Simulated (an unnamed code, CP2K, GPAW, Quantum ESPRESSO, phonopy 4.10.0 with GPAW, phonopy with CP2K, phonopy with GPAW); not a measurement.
# Te2Pb (P-6m2): zone-centre modes from displaced atoms

Is this structure of Te2Pb (P-6m2) stable at the zone centre, and do the programs agree?

Calculated with GPAW 26.7.0; DFT LDA, scalar-relativistic, plane waves, GPAW PAW setups (first level).

**1. The structure**

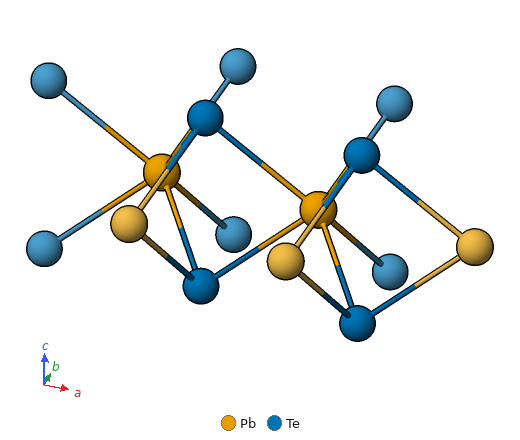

The cell as given, slightly off an axis (lead orange, tellurium blue). 2×1×1 cells are drawn. Some periodic images of atoms are drawn too.

The cell holds 3 atoms: 1 Pb and 2 Te. Its edges and angles: a = 4.180 Å, b = 4.180 Å, c = 20.000 Å, α = 90.0°, β = 90.0°, γ = 120.0°. Vacuum lies along c.

**2. A probe with smearing**

A cheap run with smearing and empty bands tells whether the crystal has a gap, which sets the smearing width and the k meshes later on.

This step: DFT LDA, scalar-relativistic, plane waves, PAW; PAW set soft_1 (unnamed code).

Contents of input.yaml:

```yaml
crystal:
  lattice:
    - [4.18, 0.0, 0.0]
    - [-2.09, 3.61999, 0.0]
    - [0.0, 0.0, 20.0]
  atoms:
    - { symbol: Pb, position: [0.333333, 0.666667, 0.5] }
    - { symbol: Te, position: [0.666667, 0.333333, 0.59] }
    - { symbol: Te, position: [0.666667, 0.333333, 0.41] }
kpoints:
  mp_grid: { grid: [6, 6, 1] }
hamiltonian:
  xc: lda
  pseudopotentials: { kind: paw, paw: { folder: soft_1 }, xc_functional: pbe }
scf:
  occupations: { method: gaussian, width: 0.1 }
output:
  forces: true
  stress: true
  eigenvalues: true
```

On the command line:

```bash
$ dft run input.yaml --threads 2 --pin off --max-ram 5120MiB --backend cpu --events-out ev --progress --plain --runs-dir out
```

Numbers of over 12 decimals in the logs are rounded to 6 here.

The log of the run:

```text
Warning: the atoms were moved onto the symmetric positions of the space group found under crystal.symmetry.tolerance 1.0e-5 (fractional; no operation is sought that the atoms, as they stand in a round, miss by more than twice it, and no atom is moved by as much as it), and the run uses the moved positions. Before a round's move an operation carried an atom to 5.57e-6 Å from where it should land, the largest such dist [...]
Engine: dft, aarch64-unknown-linux-gnu
Pseudopotentials: kind: paw
Pseudopotential: Pb, paw, valence charge 14, recommended cutoff 420 eV (normal), soft_1/Pb.paw
Pseudopotential: Te, paw, valence charge 16, recommended cutoff 420 eV (normal), soft_1/Te.paw
Functional definition: SPW92
  exchange = slater_x
  correlation = pw_c
Crystal: 3 atoms, lattice volume = 302.631 Å³
Basis set: ecut = 420 eV, 5869 PW (Γ)
[...]
E_smearing   = -0.045385  (= −TS)
  E_closure    = -0.000000  (closes the sum)
  Σ components = -25257.380009   (vs F -25257.380009, Δ=0.00e0)
--- Forces (eV/Å), atoms counted from 1 ---
  atom   1  Pb     0.00000000     0.00000000     0.00000000
  atom   2  Te    -0.00000000    -0.00000000     0.92042724
  atom   3  Te     0.00000000    -0.00000000    -0.92042724
  max |Σ_I F_I| component: 1.85e-17 eV/Å
--- Stress (GPa, compression-positive) ---
        0.003382       0.000000       0.000000
        0.000000       0.003382       0.000000
        0.000000       0.000000       1.754743
  P = ⅓ Tr σ = 0.5872 GPa (5.872 kbar)
--- Band table (eV; the first three rows and the last of 7) ---
  k-point 0: bands = [... 19 lower, -1.7082, -1.7082, -1.4688, -0.7069, -0.7069, 2.2089, 2.2207, 2.2207, ... 1 higher]
  k-point 1: bands = [... 19 lower, -2.4107, -2.1761, -1.6234, -0.8828, -0.5577, 1.8758, 2.7736, 3.1224, ... 1 higher]
  k-point 2: bands = [... 19 lower, -3.8290, -2.8596, -1.3274, -1.2524, -1.1925, 1.7120, 2.7875, 3.2950, ... 1 higher]
  k-point 6: bands = [... 19 lower, -4.2132, -3.8841, -2.8088, -0.8430, -0.8375, 1.4477, 3.9705, 4.4139, ... 1 higher]
[key lines of the parts left out:]
SCF converged after 9 iterations
Free energy (F): -25257.380009 eV
Fermi energy:    -0.972946 eV
```

It took 3.2 s on 2 threads of Arm Neoverse V1, shared host; peak memory 0.41 GiB; 6.2 s of CPU time.

Worked out from the results:

* gap on the k-mesh: 0 eV
* area per atom: 5.044 Å²

No gap opens on this mesh, so smearing is kept.

**3. Relaxing the cell, Quantum ESPRESSO LDA**

A level has its own equilibrium cell, which is sought here; levels that aren't relaxed below take the first one's cell. Plane waves with JTH PAW potentials: the basis doesn't move with the atoms and converges with the cutoff.

This step: DFT LDA, scalar-relativistic, plane waves, JTH PAW pseudopotentials (Quantum ESPRESSO 7.5).

Contents of relax.py:

```python
import os
import numpy as np
from ase.io import read, write
from ase.calculators.espresso import Espresso, EspressoProfile
from ase.constraints import FixSymmetry
from ase.optimize import BFGS
from ase.filters import FrechetCellFilter

def calculator(label):
    return Espresso(profile=EspressoProfile(command='mpirun -n 2 pw.x -nk 2', pseudo_dir=os.path.abspath('pseudo')), directory=label,
                    pseudopotentials={'Pb': 'Pb.upf', 'Te': 'Te.upf'}, kpts=(12, 12, 1),
                    input_data=dict(ecutwfc=54.0, ecutrho=270.0, occupations='smearing', smearing='fd', degauss=0.00735, conv_thr=1e-10,
                                    mixing_beta=0.7, electron_maxstep=200, tprnfor=True, tstress=True))

atoms = read('POSCAR')
atoms.set_constraint(FixSymmetry(atoms, symprec=1e-3))
atoms.calc = calculator('relax')
opt = BFGS(FrechetCellFilter(atoms, mask=[1, 1, 0, 0, 0, 1]), trajectory='relax.traj')
if not opt.run(fmax=0.002, steps=80):
    raise RuntimeError('relaxation not converged')
print('cell', atoms.cell.cellpar().round(4), 'volume per atom', round(atoms.get_volume() / len(atoms), 4))
```

Contents of POSCAR:

```
Pb Te
 1.0000000000000000
     4.1799999999999997    0.0000000000000000    0.0000000000000000
    -2.0899999999999999    3.6199900000000000    0.0000000000000000
     0.0000000000000000    0.0000000000000000   20.0000000000000000
 Pb  Te 
   1   2
Direct
  0.3333330000000000  0.6666670000000000  0.5000000000000000
  0.6666670000000000  0.3333330000000000  0.5900000000000000
  0.6666670000000000  0.3333330000000000  0.4100000000000000
```

On the command line:

```bash
$ python relax.py
```

The log of the run:

```text

```

The run was cut off at its time limit.

The time allotted to this level ran out, so this level gives no phonons.

**4. Relaxing the atoms, GPAW LDA**

The cell is kept, and the atoms are brought to rest at this level, so that the force constants belong to its own geometry. Plane waves don't move with the atoms and converge with the cutoff; the PAW setups add fixed atomic parts.

This step: DFT LDA, scalar-relativistic, plane waves, GPAW PAW setups (GPAW 26.7.0).

Contents of relax.py:

```python
import os
import numpy as np
from ase.io import read, write
from gpaw import GPAW, PW, FermiDirac
from ase.constraints import FixSymmetry
from ase.optimize import BFGS

def calculator(label):
    return GPAW(mode=PW(500), xc='LDA', kpts={'size': (12, 12, 1), 'gamma': True}, occupations=FermiDirac(0.1),
                convergence={'forces': 1e-4, 'density': 1e-7}, maxiter=200, txt=label + '.txt')

atoms = read('POSCAR')
atoms.set_constraint(FixSymmetry(atoms, symprec=1e-3))
atoms.calc = calculator('relax')
opt = BFGS(atoms, trajectory='relax.traj')
if not opt.run(fmax=0.002, steps=80):
    raise RuntimeError('relaxation not converged')
print('cell', atoms.cell.cellpar().round(4), 'volume per atom', round(atoms.get_volume() / len(atoms), 4))
```

POSCAR is that of step 3.

On the command line:

```bash
$ mpirun -n 2 gpaw python relax.py
```

The log of the run:

```text
[clock times left out]
Step          Energy          fmax
BFGS:    0      -11.051764        0.893487
BFGS:    1      -11.073646        0.820723
BFGS:    2      -11.198770        0.085908
BFGS:    3      -11.200479        0.016269
BFGS:    4      -11.200545        0.000561
cell [  4.18   4.18  20.    90.    90.   120.  ] volume per atom 100.877
cell [  4.18   4.18  20.    90.    90.   120.  ] volume per atom 100.877
```

Step by step:

| step | energy less that of the first step (eV) | largest force (eV/Å) |
| --- | --- | --- |
| 1 | 0.0000 | 0.8935 |
| 2 | -0.0219 | 0.8207 |
| 3 | -0.1470 | 0.0859 |
| 4 | -0.1487 | 0.0163 |
| 5 | -0.1488 | 0.0006 |

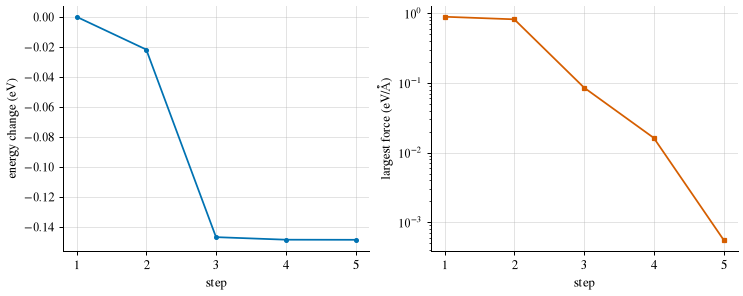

Energy and largest force along the relaxation.

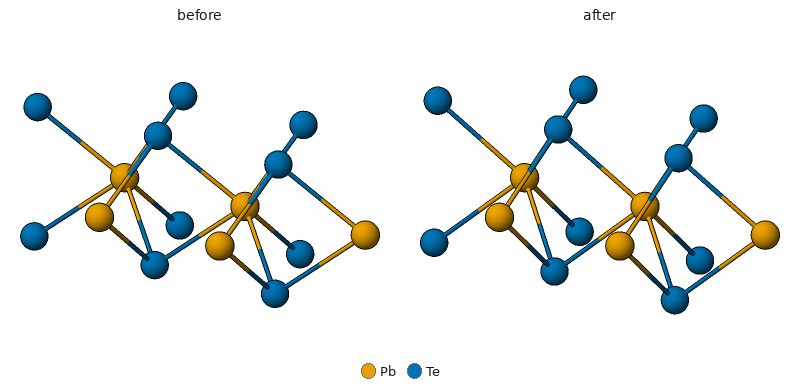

The structure before and after the relaxation, drawn at the same scale.

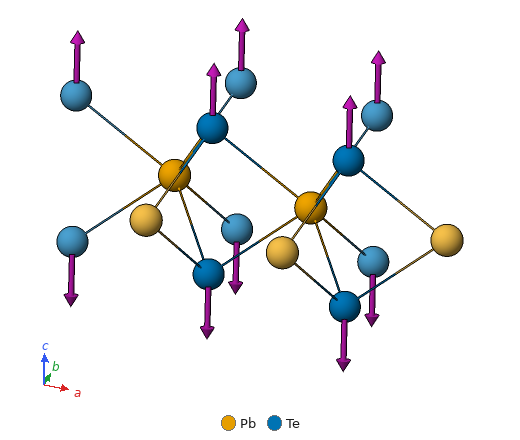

Displacements in the relaxation, exaggerated; the longest in the cell stands for 0.18 Å. 2×1×1 cells are drawn. Some periodic images of atoms are drawn too.

The atoms that moved most (Å):

| atom | dx | dy | dz | length |
| --- | --- | --- | --- | --- |
| Te2 | 0.000 | 0.000 | 0.177 | 0.177 |
| Te3 | 0.000 | 0.000 | -0.177 | 0.177 |

Final coordinates:

```xyz
3
Lattice="4.1800 0.0000 0.0000 -2.0900 3.6200 0.0000 0.0000 0.0000 20.0000" Properties=species:S:1:pos:R:3
Pb    0.0000    2.4133   10.0000
Te    2.0900    1.2067   11.9775
Te    2.0900    1.2067    8.0225
```

The free energy falls by 49.6 meV an atom, and the optimiser's largest gradient ends at 5.6e-4 eV/Å.

**5. Displaced cells, GPAW LDA**

At the zone centre all cells move alike, so single atoms of the unit cell are moved, by 0.03 Å along the few directions that symmetry leaves unlike. In this tall cell the chosen directions point almost along c, so the in-plane shifts are only some thousandths of an Å and the in-plane and shear modes carry more noise.

Contents of forces.py:

```python
import os
import numpy as np
from ase.io import read, write
from gpaw import GPAW, PW, FermiDirac
from glob import glob
from ase.parallel import parprint, world

def calculator(label):
    return GPAW(mode=PW(500), xc='LDA', kpts={'size': (12, 12, 1), 'gamma': True}, occupations=FermiDirac(0.1),
                convergence={'forces': 1e-4, 'density': 1e-7}, maxiter=200, txt=label + '.txt')

forces = []
for name in sorted(glob('POSCAR-*')):
    atoms = read(name, format='vasp')
    atoms.calc = calculator(name.replace('POSCAR', 'disp'))
    forces.append(atoms.get_forces())
    parprint(name, 'energy', round(atoms.get_potential_energy(), 6), 'eV  largest force', round(float(abs(forces[-1]).max()), 5), 'eV/A', flush=True)
if world.rank == 0:
    np.save('forces.npy', np.array(forces))
```

Contents of POSCAR:

```
Pb Te
 1.0000000000000000
     4.1800016653231076    0.0000000000000000    0.0000000000000000
    -2.0900008076615531    3.6199876444648260    0.0000000000000000
     0.0000000000000000    0.0000000000000000   20.0000000000000000
 Pb  Te 
   1   2
Direct
  0.3333333333333334  0.6666666666666667  0.5000000000000000
  0.6666666666666666  0.3333333333333334  0.5988748000000000
  0.6666666666666666  0.3333333333333334  0.4011252000000000
```

Contents of displace.py:

```python
import phonopy
from phonopy.interface.calculator import read_crystal_structure, write_supercells_with_displacements

cell, info = read_crystal_structure('POSCAR', interface_mode='vasp')
ph = phonopy.Phonopy(cell, supercell_matrix=[1, 1, 1], primitive_matrix='P')
ph.generate_displacements(distance=0.03)
write_supercells_with_displacements('vasp', ph.supercell, ph.supercells_with_displacements)
ph.save('phonopy_disp.yaml')
print(len(ph.supercells_with_displacements), 'displaced supercells of', len(ph.supercell), 'atoms')
```

On the command line:

```bash
$ python displace.py
$ mpirun -n 2 gpaw python forces.py
```

The log of the run:

```text
POSCAR-001 energy -11.121242 eV  largest force 0.07253 eV/A
POSCAR-002 energy -11.122005 eV  largest force 0.0717 eV/A
POSCAR-003 energy -11.120412 eV  largest force 0.08137 eV/A
```

Hardware: 2 MPI ranks.

Worked out from the results:

- net force left over, by displaced cell: 3.40e-4, 1.00e-5, 0 eV/Å

The largest force components lie between 0.072 and 0.081 eV/Å.

**6. From forces to phonons, GPAW LDA**

Forces over shifts give the constants, symmetry fills in the rest, and the drift of the forces is removed so that the acoustic modes vanish at Γ.

Contents of phonons.py:

```python
import numpy as np
import phonopy

ph = phonopy.load('phonopy_disp.yaml', produce_fc=False, is_nac=False)
f = np.load('forces.npy')
ph.forces = f - f.mean(axis=1, keepdims=True)
ph.produce_force_constants()
ph.symmetrize_force_constants()
ph.run_qpoints([[0, 0, 0]])
print('THz', np.round(ph.qpoints.frequencies[0], 3))
ph.set_irreps([0, 0, 0], degeneracy_tolerance=0.05)
ph.show_irreps()
```

On the command line:

```bash
$ python phonons.py
```

The log of the run:

```text
THz [-0.846 -0.846 -0.    -0.     0.     2.301  2.356  2.356  2.758]

-------------------------------
  Irreducible representations
-------------------------------
q-point: [0. 0. 0.]
Point group: -6m2
Point group at q-point: -6m2

Original rotation matrices:

     1         2         3         4         5         6
 --------  --------  --------  --------  --------  --------
  1  0  0  -1  1  0   0 -1  0   1  0  0  -1  1  0   0 -1  0
  0  1  0  -1  0  0   1 -1  0   0  1  0  -1  0  0   1 -1  0
  0  0  1   0  0 -1   0  0  1   0  0 -1   0  0  1   0  0 -1

     7         8         9        10        11        12
 --------  --------  --------  --------  --------  --------
  0 -1  0   1  0  0  -1  1  0   0 -1  0   1  0  0  -1  1  0
 -1  0  0   1 -1  0   0  1  0  -1  0  0   1 -1  0   0  1  0
  0  0 -1   0  0  1   0  0 -1   0  0  1   0  0 -1   0  0  1

Transformation matrix:

 1.000  0.000  0.000
 0.000  1.000  0.000
 0.000  0.000  1.000

Rotation matrices after transformation matrix:

     E        S3        C3        sgh       C3        S3
 --------  --------  --------  --------  --------  --------
  1  0  0  -1  1  0   0 -1  0   1  0  0  -1  1  0   0 -1  0
  0  1  0  -1  0  0   1 -1  0   0  1  0  -1  0  0   1 -1  0
  0  0  1   0  0 -1   0  0  1   0  0 -1   0  0  1   0  0 -1

    C'2       sgv       C'2       sgv       C'2       sgv
 --------  --------  --------  --------  --------  --------
  0 -1  0   1  0  0  -1  1  0   0 -1  0   1  0  0  -1  1  0
 -1  0  0   1 -1  0   0  1  0  -1  0  0   1 -1  0   0  1  0
  0  0 -1   0  0  1   0  0 -1   0  0  1   0  0 -1   0  0  1

Character table:

  1 (  -0.846): E''
    ( 2,   0.0) ( 1,   0.0) ( 1, 180.0) ( 2, 180.0) ( 1, 180.0) ( 1,   0.0)
    ( 0,   0.0) ( 0,   0.0) ( 0,   0.0) ( 0,   0.0) ( 0,   0.0) ( 0,   0.0)

  3 (  -0.000): Not found. Try adjusting tolerance value in IRREPS.
    ( 3,   0.0) ( 2, 180.0) ( 0,   0.0) ( 1,   0.0) ( 0,   0.0) ( 2, 180.0)
    ( 1, 180.0) ( 1,   0.0) ( 1, 180.0) ( 1,   0.0) ( 1, 180.0) ( 1,   0.0)

  6 (   2.301): A2''
    ( 1,   0.0) ( 1, 180.0) ( 1,   0.0) ( 1, 180.0) ( 1,   0.0) ( 1, 180.0)
    ( 1, 180.0) ( 1,   0.0) ( 1, 180.0) ( 1,   0.0) ( 1, 180.0) ( 1,   0.0)

  7 (   2.356): E'
    ( 2,   0.0) ( 1, 180.0) ( 1, 180.0) ( 2,   0.0) ( 1, 180.0) ( 1, 180.0)
    ( 0,   0.0) ( 0,   0.0) ( 0,   0.0) ( 0,   0.0) ( 0,   0.0) ( 0,   0.0)

  9 (   2.758): A1'
    ( 1,   0.0) ( 1,   0.0) ( 1,   0.0) ( 1,   0.0) ( 1,   0.0) ( 1,   0.0)
    ( 1,   0.0) ( 1,   0.0) ( 1,   0.0) ( 1,   0.0) ( 1,   0.0) ( 1,   0.0)
```

Worked out from the results:

```yaml
highest_optical_zone_centre_mode_no_lo_to_term: 91.99 cm⁻¹
lowest_optical_zone_centre_mode: -28.22 cm⁻¹
```

No LO-TO term; unit eigenvectors of the mass-weighted matrix. The modes at Γ (shares of kinetic energy by element, %) (negative means imaginary):

| mode | frequency (cm⁻¹) | Pb % | Te % |
| --- | --- | --- | --- |
| 1 | -28.2 | 0 | 100 |
| 2 | -28.2 | 0 | 100 |
| 3 | 0.0 | 45 | 55 |
| 4 | 0.0 | 45 | 55 |
| 5 | 0.0 | 45 | 55 |
| 6 | 76.7 | 55 | 45 |
| 7 | 78.6 | 55 | 45 |
| 8 | 78.6 | 55 | 45 |
| 9 | 92.0 | 0 | 100 |

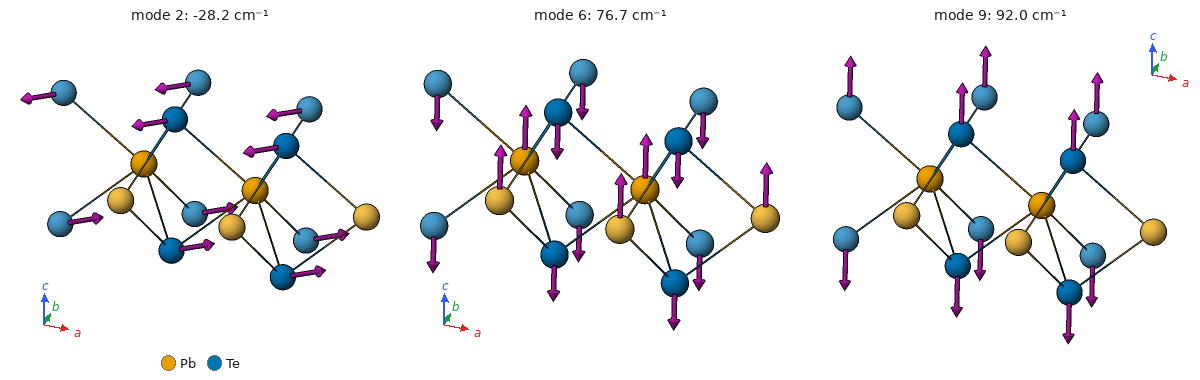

Displacement patterns of modes 2, 6 and 9 at Γ; arrows are exaggerated. 2×1×1 cells are drawn. Some periodic images of atoms are drawn too.

The lowest optical mode at Γ is imaginary, 28i cm⁻¹.

**7. Atoms to rest in the given cell, CP2K LDA DZVP-MOLOPT-SR-GTH**

The cell is kept, and the atoms are brought to rest at this level, so that the force constants belong to its own geometry. Gaussian orbitals (DZVP-MOLOPT-SR-GTH) carry the states and a plane-wave grid the density; both limit the forces.

This step: DFT LDA, Gaussian and plane waves, DZVP-MOLOPT-SR-GTH basis, GTH pseudopotentials (CP2K 2026.2).

Contents of relax.py:

```python
import os
import numpy as np
from ase.io import read, write
from ase.units import Rydberg
from ase.calculators.cp2k import CP2K
from ase.constraints import FixSymmetry
from ase.optimize import BFGS

INP = '''&FORCE_EVAL
 &DFT
  &XC
   &XC_FUNCTIONAL PADE
   &END
  &END
  &MGRID
   REL_CUTOFF 60
  &END
  &QS
   EPS_DEFAULT 1E-12
  &END
  &KPOINTS
   SCHEME MONKHORST-PACK 12 12 1
   GAMMA_CENTERED T
  &END
  &SCF
   EPS_SCF 2E-8
   SCF_GUESS ATOMIC
   ADDED_MOS 8
   &DIAGONALIZATION
   &END
   &MIXING
    METHOD BROYDEN_MIXING
    ALPHA 0.2
    NBUFFER 10
   &END
   &SMEAR
    METHOD FERMI_DIRAC
    ELECTRONIC_TEMPERATURE 1160
   &END
  &END
 &END
&END'''

def calculator(label):
    return CP2K(command='mpirun -n 2 cp2k.psmp -s', label=label, xc=None, basis_set='DZVP-MOLOPT-SR-GTH', basis_set_file='BASIS_MOLOPT',
                potential_file='GTH_POTENTIALS', pseudo_potential='GTH-PADE', cutoff=800 * Rydberg, max_scf=200,
                stress_tensor=False, print_level='MEDIUM', inp=INP)

atoms = read('POSCAR')
atoms.set_constraint(FixSymmetry(atoms, symprec=1e-3))
atoms.calc = calculator('relax')
opt = BFGS(atoms, trajectory='relax.traj')
if not opt.run(fmax=0.002, steps=80):
    raise RuntimeError('relaxation not converged')
print('cell', atoms.cell.cellpar().round(4), 'volume per atom', round(atoms.get_volume() / len(atoms), 4))
```

POSCAR is that of step 5.

On the command line:

```bash
$ python relax.py
```

The log of the run:

```text
[clock times left out]
Step          Energy          fmax
BFGS:    0     -546.285789        0.013681
BFGS:    1     -546.285794        0.012876
BFGS:    2     -546.285834        0.000080
cell [  4.18   4.18  20.    90.    90.   120.  ] volume per atom 100.877
```

No atom moved by 0.005 Å in the relaxation.

The free energy falls by 0.0 meV an atom, and the optimiser's largest gradient ends at 8.0e-5 eV/Å.

**8. Forces on displaced atoms, CP2K LDA DZVP-MOLOPT-SR-GTH**

In this tall cell the chosen directions point almost along c, so the in-plane shifts are only some thousandths of an Å and the in-plane and shear modes carry more noise.

Contents of forces.py:

```python
import os
import numpy as np
from ase.io import read, write
from ase.units import Rydberg
from ase.calculators.cp2k import CP2K
from glob import glob

INP = '''&FORCE_EVAL
 &DFT
  &XC
   &XC_FUNCTIONAL PADE
   &END
  &END
  &MGRID
   REL_CUTOFF 60
  &END
  &QS
   EPS_DEFAULT 1E-12
  &END
  &KPOINTS
   SCHEME MONKHORST-PACK 12 12 1
   GAMMA_CENTERED T
  &END
  &SCF
   EPS_SCF 2E-8
   SCF_GUESS ATOMIC
   ADDED_MOS 8
   &DIAGONALIZATION
   &END
   &MIXING
    METHOD BROYDEN_MIXING
    ALPHA 0.2
    NBUFFER 10
   &END
   &SMEAR
    METHOD FERMI_DIRAC
    ELECTRONIC_TEMPERATURE 1160
   &END
  &END
 &END
&END'''

def calculator(label):
    return CP2K(command='mpirun -n 2 cp2k.psmp -s', label=label, xc=None, basis_set='DZVP-MOLOPT-SR-GTH', basis_set_file='BASIS_MOLOPT',
                potential_file='GTH_POTENTIALS', pseudo_potential='GTH-PADE', cutoff=800 * Rydberg, max_scf=200,
                stress_tensor=False, print_level='MEDIUM', inp=INP)

forces = []
for name in sorted(glob('POSCAR-*')):
    atoms = read(name, format='vasp')
    atoms.calc = calculator(name.replace('POSCAR', 'disp'))
    forces.append(atoms.get_forces())
    print(name, 'energy', round(atoms.get_potential_energy(), 6), 'eV  largest force', round(float(abs(forces[-1]).max()), 5), 'eV/A', flush=True)
    atoms.calc.close()
np.save('forces.npy', np.array(forces))
```

Contents of POSCAR:

```
Pb Te
 1.0000000000000000
     4.1800016653231076    0.0000000000000000    0.0000000000000000
    -2.0900008076615531    3.6199876444648260    0.0000000000000000
     0.0000000000000000    0.0000000000000000   20.0000000000000000
 Pb  Te 
   1   2
Direct
  0.3333333333333333  0.6666666666666667  0.5000000000000000
  0.6666666666666667  0.3333333333333334  0.5990408000000000
  0.6666666666666667  0.3333333333333334  0.4009592000000001
```

displace.py is that of step 5.

On the command line:

```bash
$ python displace.py
$ python forces.py
```

The log of the run:

```text
POSCAR-001 energy -546.284942 eV  largest force 0.05782 eV/A
POSCAR-002 energy -546.284784 eV  largest force 0.06974 eV/A
POSCAR-003 energy -546.284689 eV  largest force 0.07885 eV/A
```

Hardware: 2 MPI ranks.

Worked out from the results:

* net force left over, by displaced cell: 0, 0, 0 eV/Å

The largest force components lie between 0.058 and 0.079 eV/Å.

[end of part 1 of 2]

[Host names and launcher messages were left out of these logs when they were recorded.]

[Logs are printed without paths, hosts, clocks, repeated set-up lines and the standing remarks that a program may print on its own settings, such as how far it seeks lower states.]

[Hosts, paths, dates, database ids (printed as entryN), source tags and the programs' standing remarks are cut or masked in the printed files.]
